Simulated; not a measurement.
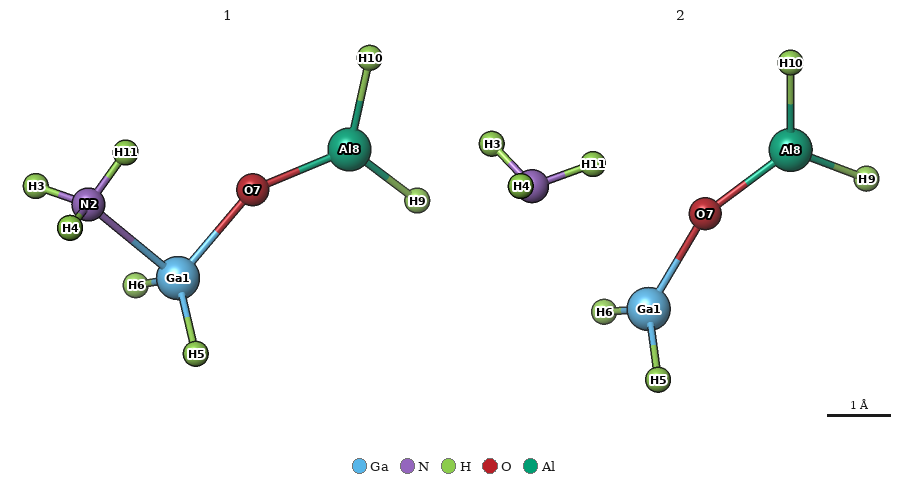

Two geometries of GaAlNH$_{7}$O, drawn at one scale. One is the start of a relaxation, the other its converged end. Style: ball-and-stick. Shown at a tilt.

The calculation used an electronic-structure code, RKS PBE/def2-SVP. Settings: no spin polarisation; force threshold 0.03 eV/Å; at most 50 steps.

> Which of the two is the end point?

Structure 1 is the relaxed one. The run was meant to prepare an end point of a later path (reaction) calculation, from a guessed geometry; whether the relaxed structure still is that end point isn't judged here. The largest moves after the best rigid fit, 0.72 Å, are those of H3 and H4. By element the largest moves are H 0.72 Å, Ga 0.63 Å, O 0.39 Å, N 0.36 Å, Al 0.20 Å. Near-neighbour distances that change, for instance: Ga1–N2 3.110 → 2.154 Å, Ga1–O7 1.805 → 1.854 Å, N2–H11 1.045 → 1.033 Å, Ga1–H5 1.573 → 1.585 Å. New bonds form, among them: Ga1–N2 (3.11 → 2.15 Å). Bond angles that change, for instance: H5–Ga1–H6 129.7° → 125.5°, Ga1–O7–Al8 151.2° → 148.2°. Over 11 accepted moves (12 points after the start) the energy falls by 16.2 kcal/mol. Largest force component: 0.7 eV/Å at the start, 0.028 eV/Å at the end. The line search rejected the trial step at point 9 of the run, counted from 0.

Limits of the set-up: the start holds two separate molecules, 2.2 Å apart at their closest, whose relative position is a soft coordinate and is computed without a dispersion correction.

The PBE/def2-SVP relaxation behind this (11 atoms in its input) took 34 s of wall time on 2 threads of Arm Neoverse V1, with a peak memory of 0.16 GiB. Command: `dft run input.yaml --threads 2 --pin off --max-ram 3072MiB --backend cpu --events-out ev --progress --plain --runs-dir out`. The host was shared with other jobs. The program was a development build.
